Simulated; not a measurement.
# Run report: MnRe3, single-point calculation

The run: single-point calculation of MnRe3 (Pm-3m, 4 atoms in the cell). Method and program: DFT, PBE, plane waves, PAW, spin-polarised.

The structure was made by swapping elements on the sites of another compound; it need not be a known phase. Figures and captions count atoms from 1; the log counts them from 0 in places.

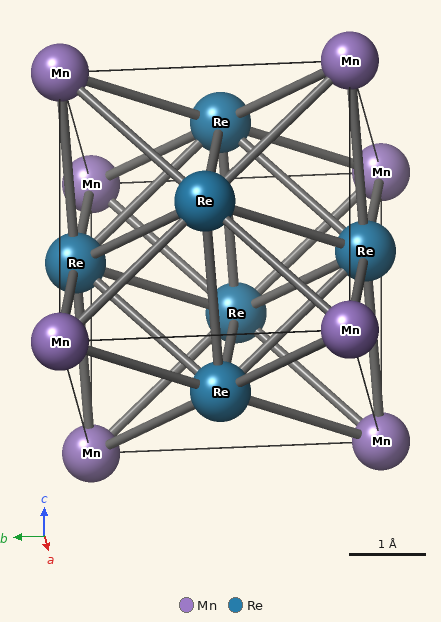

The structure as given in the input (ball-and-stick view of the cell of the calculation, seen at an oblique angle).

**The input**
```yaml
crystal:
  lattice:
    - [3.839317431, 0.0, 0.0]
    - [0.0, 3.839317431, 0.0]
    - [0.0, 0.0, 3.839317431]
  atoms:
    - { symbol: Mn, position: [0.0, 0.0, 0.0], spin: 1.94 }
    - { symbol: Re, position: [0.0, 0.5, 0.5] }
    - { symbol: Re, position: [0.5, 0.0, 0.5] }
    - { symbol: Re, position: [0.5, 0.5, 0.0] }
basis:
  ecutwfc: 420
kpoints:
  mp_grid: { grid: [12, 12, 12] }
hamiltonian:
  xc: pbe
scf:
  occupations: { method: tetrahedron }
output:
  forces: true
  eigenvalues: true
  stress: true
magnetization:
  spin_polarized: true
```

Hardware: 1 thread of Intel Xeon (Sapphire Rapids), 192 GiB of memory available, shared host.

Run as:
```bash
dft run input.yaml --threads 1 --pin off --max-ram 2560MiB --backend cpu --events-out ev --progress --plain --runs-dir out
```

**Output**
```
Warning: output.forces, output.stress, relax.cell or npt_langevin: where a Kohn–Sham band that disperses or a degenerate level is filled in part under the method tetrahedron, the forces or the stress that this run publishes need not agree with its energy (scf.occupations.method in the input reference, under Limitations); prefer a smearing scheme for the forces or the stress
Engine: dft, x86_64-unknown-linux-gnu
Pseudopotentials: kind: paw
Pseudopotential: Mn, paw, valence charge 15, recommended cutoff 420 eV (normal), Mn.paw
Pseudopotential: Re, paw, valence charge 15, recommended cutoff 420 eV (normal), Re.paw
Functional definition: PBE
  parameter kappa = 0.804
  parameter beta = 0.06672455060314922
  exchange = pbe_x(kappa = kappa, mu = beta*pi^2/3)
  correlation = pbe_c(beta = beta)
Crystal: 4 atoms, lattice volume = 56.593 Å³
Basis set: ecut = 420 eV, 1141 PW (Γ), exchange–correlation on 54×54×54 points (8 copies of the dense FFT grid, shifted against one another)
Bands: 38, of which v1, the nominal top of the filled ones, is band 30 counted from 1 (29 counted from 0)
Symmetry: 48 space group operations
Space group: Pm-3m (ITA 221), of the structure as read, at distance tolerance 3.8e-5 Å
Magnetic group: BNS 221.92 (UNI 1594), of the structure as read, at distance tolerance 3.8e-5 Å
k-points: 84 of 1728
Non-local potential: Mn, projectors of the file, l = 0: 3, l = 1: 2, l = 2: 3, l = 3: 1
Non-local potential: Re, projectors of the file, l = 0: 3, l = 1: 2, l = 2: 2, l = 3: 1
PAW form: soft (Blöchl's): semilocal exchange-correlation on the pseudo side does not see the compensation charge
PAW one-centre angular grid: Mn, 590 points (default); XC on 64 Gauss nodes
PAW one-centre angular grid: Re, 590 points (default); XC on 64 Gauss nodes
Initial density: superposition of atomic densities (chi_scale 0.1, normalization cell)
Starting moments: Σ|m| = 1.94 μB on 1 of 4 sites
Initial wavefunctions: pseudopotential atomic-orbital guess
Functional: x = pbe(κ = 0.804, μ = 0.2195149727645171), c = pbe(β = 0.06672455060314922)
SCF iter   1: F=—  HF=-36503.956266 eV  |F-HF|=—  |Δ(HF+E_count)|=         —  Δρ=6.16e-2 (↑4.41e-2 ↓6.16e-2)  dr2=8.91e0  dr2_m=2.05e-1  M=1.218 μB ∫|m|=1.691 μB  β_m=0.30  ethr=3.10e-3  ⟨swp⟩=5.3  Hψ=20290  notcnv=0
preconditioner: auto → Kerker (q_TF=auto, 2.755 Å⁻¹)  [metal: no gap  n_scr=18 (ndim 8)  ℏωp=26.1 eV  f_vac=0.000]
spin=Collinear: Kerker preconditioning applied to the charge; magnetization (m = ρ↑ − ρ↓) channel mixes plain (no charge-response kernel on spin).
SCF iter   2: F=—  HF=-36503.523227 eV  |F-HF|=—  |Δ(HF+E_count)|=   4.33e-1  Δρ=7.01e-2 (↑7.01e-2 ↓3.91e-2)  dr2=5.62e0  dr2_m=1.60e-1  M=1.210 μB ∫|m|=1.755 μB  β_m=0.30  ethr=3.10e-3  ⟨swp⟩=2.5  Hψ=10284  notcnv=0  defer=294
SCF iter   3: F=—  HF=-36503.135876 eV  |F-HF|=—  |Δ(HF+E_count)|=   3.87e-1  Δρ=2.89e-2 (↑2.48e-2 ↓2.89e-2)  dr2=2.23e0  dr2_m=3.45e-2  M=1.222 μB ∫|m|=1.786 μB  β_m=0.30  ethr=3.10e-3  ⟨swp⟩=2.4  Hψ=10146  notcnv=0  defer=283
SCF iter   4: F=—  HF=-36502.780022 eV  |F-HF|=—  |Δ(HF+E_count)|=   3.56e-1  Δρ=6.71e-3 (↑5.28e-3 ↓6.71e-3)  dr2=4.19e-2  dr2_m=8.88e-3  M=1.286 μB ∫|m|=1.904 μB  β_m=1.00  ethr=3.10e-3  ⟨swp⟩=2.1  Hψ=10499  notcnv=0  defer=263
SCF iter   5: F=—  HF=-36502.793179 eV  |F-HF|=—  |Δ(HF+E_count)|=   1.32e-2  Δρ=3.85e-3 (↑2.65e-3 ↓3.85e-3)  dr2=1.20e-2  dr2_m=1.57e-3  M=1.273 μB ∫|m|=1.989 μB  β_m=1.00  ethr=6.98e-5  ⟨swp⟩=2.2  Hψ=9768  notcnv=0  defer=269
SCF iter   6: F=—  HF=-36502.796773 eV  |F-HF|=—  |Δ(HF+E_count)|=   3.59e-3  Δρ=2.36e-3 (↑2.36e-3 ↓7.97e-4)  dr2=6.43e-3  dr2_m=4.44e-4  M=1.278 μB ∫|m|=2.019 μB  β_m=1.00  ethr=2.00e-5  ⟨swp⟩=2.3  Hψ=9423  notcnv=0  defer=269
SCF iter   7: F=—  HF=-36502.798509 eV  |F-HF|=—  |Δ(HF+E_count)|=   1.74e-3  Δρ=1.46e-3 (↑1.46e-3 ↓4.01e-4)  dr2=2.13e-3  dr2_m=1.99e-4  M=1.284 μB ∫|m|=2.033 μB  β_m=0.30  ethr=1.07e-5  ⟨swp⟩=2.0  Hψ=6903  notcnv=0  defer=268
Mixer restart at iter 7: flushing history
spin-set hold released at iteration 7 (site moments contracting): the magnetisation degrees of freedom join the quasi-Newton model from the next iteration; the mixer history was flushed
SCF iter   8: F=—  HF=-36502.800156 eV  |F-HF|=—  |Δ(HF+E_count)|=   1.65e-3  Δρ=1.08e-3 (↑3.57e-4 ↓1.08e-3)  dr2=4.86e-4  dr2_m=2.14e-4  M=1.288 μB ∫|m|=2.040 μB  β_m=0.45  ethr=3.55e-6  ⟨swp⟩=2.1  Hψ=7578  notcnv=0  defer=268
SCF iter   9: F=—  HF=-36502.801530 eV  |F-HF|=—  |Δ(HF+E_count)|=   1.37e-3  Δρ=2.31e-3 (↑2.31e-3 ↓7.46e-4)  dr2=5.83e-3  dr2_m=3.89e-4  M=1.296 μB ∫|m|=2.047 μB  β_m=0.23  ethr=8.09e-7  ⟨swp⟩=2.9  Hψ=12059  notcnv=0  defer=268  recentre
SCF iter  10: F=—  HF=-36502.801400 eV  |F-HF|=—  |Δ(HF+E_count)|=   1.30e-4  Δρ=9.08e-4 (↑4.80e-4 ↓9.08e-4)  dr2=1.64e-4  dr2_m=2.36e-4  M=1.298 μB ∫|m|=2.052 μB  β_m=0.29  ethr=8.09e-7  ⟨swp⟩=2.7  Hψ=11939  notcnv=0  defer=270
SCF iter  11: F=—  HF=-36502.801896 eV  |F-HF|=—  |Δ(HF+E_count)|=   4.97e-4  Δρ=6.43e-4 (↑6.43e-4 ↓3.71e-4)  dr2=4.53e-5  dr2_m=1.32e-4  M=1.313 μB ∫|m|=2.074 μB  β_m=0.74  ethr=2.73e-7  ⟨swp⟩=2.7  Hψ=11792  notcnv=0  defer=271
SCF iter  12: F=—  HF=-36502.801780 eV  |F-HF|=—  |Δ(HF+E_count)|=   1.17e-4  Δρ=2.41e-4 (↑2.41e-4 ↓1.39e-4)  dr2=7.98e-5  dr2_m=3.92e-6  M=1.330 μB ∫|m|=2.104 μB  β_m=0.87  ethr=7.55e-8  ⟨swp⟩=2.9  Hψ=12535  notcnv=0  defer=271
SCF iter  13: F=—  HF=-36502.801796 eV  |F-HF|=—  |Δ(HF+E_count)|=   1.60e-5  Δρ=2.78e-5 (↑2.69e-5 ↓2.78e-5)  dr2=9.00e-8  dr2_m=3.56e-7  M=1.330 μB ∫|m|=2.107 μB  β_m=0.94  ethr=7.55e-8  ⟨swp⟩=2.1  Hψ=7683  notcnv=0  defer=271
SCF iter  14: F=—  HF=-36502.801800 eV  |F-HF|=—  |Δ(HF+E_count)|=   4.64e-6  Δρ=3.77e-5 (↑3.77e-5 ↓3.65e-5)  dr2=3.52e-6  dr2_m=1.40e-8  M=1.330 μB ∫|m|=2.108 μB  β_m=0.94  ethr=1.50e-10  ⟨swp⟩=7.6  Hψ=23705  notcnv=0
iter 15 met the thresholds in force, and the SCF goes on: an eigenvalue changes by 52.47 meV, over its tolerance of 10.00 meV (output.eigenvalues, Limitations)
SCF iter  15: F=-36502.801800 eV  HF=-36502.801800 eV  |F-HF|=5.39e-8  |Δ(HF+E_count)|=   8.27e-8  Δρ=5.59e-6 (↑5.59e-6 ↓3.95e-6)  dr2=6.17e-8  dr2_m=4.71e-10  M=1.330 μB ∫|m|=2.109 μB  β_m=0.97  ethr=1.50e-10  ⟨swp⟩=1.9  Hψ=22040  notcnv=0
SCF iter  16: F=-36502.801800 eV  HF=-36502.801800 eV  |F-HF|=7.24e-9  |Δ(HF+E_count)|=   1.15e-7  Δρ=1.97e-6 (↑1.97e-6 ↓1.38e-6)  dr2=7.61e-9  dr2_m=6.18e-11  M=1.330 μB ∫|m|=2.109 μB  ethr=1.03e-10  ⟨swp⟩=1.6  Hψ=14444  notcnv=0
SCF 1 converged in 16 iterations: F = -36502.801800 eV  dr2 = 7.61e-9
  greatest PAW one-centre occupation: 1.000 electrons in one spin orbital (limit 2), on the Mn atom at site 0 (counted from 0), in its partial waves of l = 0
```

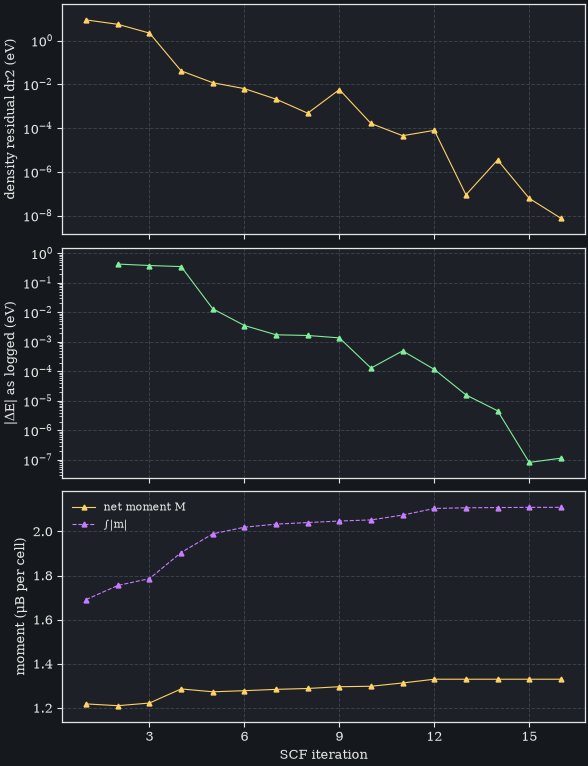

Convergence of the self-consistent field: density residual dr2, size of the energy change and magnetic moment against the SCF iteration. The residual falls unevenly and jumps up by a factor of two or more 2 times on the way down. The net moment goes from 1.2 to 1.3 μB per cell.

```
this state was not tested for a lower state beside it, because cold or Methfessel-Paxton smearing, or corrected tetrahedra, fill the levels in a way that the test cannot read (fill_not_monotonic; see scf.lower_state_search)
SCF converged after 16 iterations
an eigenvalue changed by more than its tolerance at an iteration that met the thresholds in force, so the SCF went on 1 time: the last check found none over its tolerance
Magnetization: 1.3300 μB (30.6650 up, 29.3350 down)
Absolute magnetization: 2.1088 μB (∫|ρ↑−ρ↓|, with the PAW one-centre terms)
Spin contamination: 0.2338 ħ² per cell (⟨S²⟩ above its minimum at these occupations)
Per-site moments (μB) at R_I (Å): [(1.6738666502067057, 1.1198580486174736), (-0.10459860423622173, 1.1198580486174736), (-0.10459860423622172, 1.1198580486174736), (-0.10459860423622205, 1.1198580486174736)]
Free energy (F): -36502.801800 eV
Harris-Foulkes:  -36502.801800 eV  (|F-HF|=7.24e-9)
Internal energy: -36502.801693 eV  (E = F + TS)
E sigma→0 (E₀):  -36502.801800 eV
Entropy (-TS):   -0.000107 eV (-0.027 meV/atom)
Fermi energy:    22.650007 eV
--- Per-component energies (eV) ---
  E_band       = -404.188980
  E_kinetic    = 1928.308577
  E_local      = -4019.527694  (includes V_loc(G=0)·N_el)
  E_nonlocal   = 384.064632
  E_hartree    = 1543.742786
  E_xc         = -1326.489199
  E_vxc        = -1058.935730  (∫ρ·V_xc dr)
  E_paw        = -27274.760824  (= ΣΔE_a)
  E_vpaw       = -725.580727  (= ΣTr[D̂ρ^β])
  E_aug_tail   = -0.000229  (compensation charges beyond the density's cutoff)
  E_ewald      = -7738.139742
  E_smearing   = -0.000107  (= −TS)
  E_closure    = 0.000000  (closes the sum)
  Σ components = -36502.801800   (vs F -36502.801800, Δ=0.00e0)
--- Forces (eV/Å), atoms counted from 1 ---
  atom   1  Mn    -0.00000000     0.00000000    -0.00000000
  atom   2  Re     0.00000000     0.00000000     0.00000000
  atom   3  Re     0.00000000    -0.00000000     0.00000000
  atom   4  Re     0.00000000     0.00000000     0.00000000
  max |Σ_I F_I| component: 1.61e-28 eV/Å
--- Stress (GPa, compression-positive) ---
        0.183603      -0.000000      -0.000000
       -0.000000       0.183603       0.000000
        0.000000       0.000000       0.183603
  P = ⅓ Tr σ = 0.1836 GPa (1.836 kbar)
--- Band table (eV; the first three rows and the last of 168) ---
  k-point 0 ↑: bands = ["-57.3516", "-57.1997", "-57.1997", "-57.1725", "-25.9361", "-25.9361", "-25.9361", "-19.6321", "-19.6321", "-19.6321", "-19.0432", "-19.0432", "-19.0432", "-18.7230", "-18.7230", "-18.7230", "12.9982", "15.7997", "16.7714", "16.7714", "17.2710", "17.2710", "17.2710", "20.9644", "20.9644", "20.9644", "22.8207", "22.8207", "25.0422", "25.0422", "25.0422", "25.4060", "25.4060", "25.4060", "25.5087", "25.5087", "26.8569", "27.6341"]
  k-point 1 ↑: bands = ["-57.3491", "-57.2019", "-57.1997", "-57.1728", "-25.9360", "-25.9359", "-25.9359", "-19.6236", "-19.6236", "-19.6186", "-19.0459", "-19.0459", "-19.0442", "-18.7407", "-18.7297", "-18.7297", "13.1039", "15.8781", "16.8081", "16.8616", "17.3153", "17.3427", "17.3427", "20.8877", "21.0134", "21.0134", "22.7435", "22.8345", "24.3058", "24.3058", "25.0191", "25.0273", "25.3951", "25.4822", "25.7502", "25.7502", "26.6948", "27.6347"]
  k-point 2 ↑: bands = ["-57.3418", "-57.2083", "-57.1997", "-57.1737", "-25.9355", "-25.9355", "-25.9355", "-19.5997", "-19.5997", "-19.5791", "-19.0549", "-19.0549", "-19.0477", "-18.7924", "-18.7482", "-18.7482", "13.4139", "16.1029", "16.9066", "17.1234", "17.4459", "17.5558", "17.5558", "20.6689", "21.1597", "21.1597", "22.5194", "22.8739", "23.3320", "23.3320", "24.2046", "24.8953", "24.9896", "25.3850", "25.5479", "25.5479", "26.2557", "27.6362"]
  k-point 83 ↓: bands = ["-57.2978", "-57.2978", "-57.2978", "-55.3737", "-24.1724", "-24.1724", "-24.1724", "-20.0291", "-19.5872", "-19.5872", "-19.5872", "-18.8348", "-18.8348", "-18.8085", "-18.8085", "-18.8085", "16.3815", "16.4321", "16.4321", "16.4321", "20.6075", "20.6075", "20.6075", "21.1908", "21.1908", "21.1908", "21.9666", "21.9666", "22.8655", "22.8655", "22.8655", "23.1083", "25.3546", "25.3546", "25.3546", "25.7988", "25.7988", "26.8091"]
```

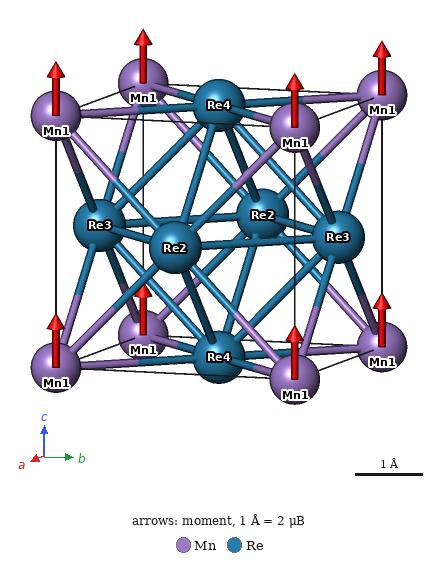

Magnetic moments of the sites as red arrows (ball-and-stick view of the cell of the calculation, seen slightly off an axis; atoms are numbered from 1 in the order of the input); small moments hardly show. The run is collinear, so the axis drawn is arbitrary. Site moments: Mn1 (1.67 μB); all 3 Re atoms (−0.10 μB). They are counted near the atoms and needn't add up to the moment of the cell.

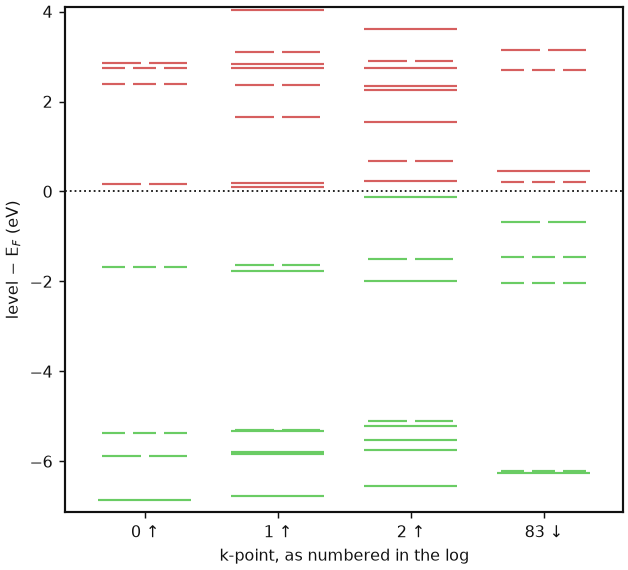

Kohn–Sham levels near the Fermi level (dotted) at the few k-points that the log prints; levels within 0.02 eV of each other stand side by side. The system is metallic on the full mesh.

**Summary**

```csv
quantity,value
outcome,converged
space group (tolerance 0.01 Å),Pm-3m (221)
electrons treated,60
free energy,−36502.8018 eV
Fermi energy,22.650 eV
gap on the k-point mesh,none (metallic)
net moment of the cell,1.33 μB
integrated absolute moment,2.11 μB
pressure,0.18 GPa
largest force (length of the vector),under 0.001 eV/Å
wall time,27 s
peak memory,0.57 GiB
```

**Notes**

Settings chosen away from the usual ones: scf.occupations.width removed; scf.occupations.method set to tetrahedron (from gaussian). Warnings of the run: the state was not tested for a lower one; forces and stress from tetrahedron occupations may miss the slope of the energy. Spin–orbit coupling is left out, which matters for Re.
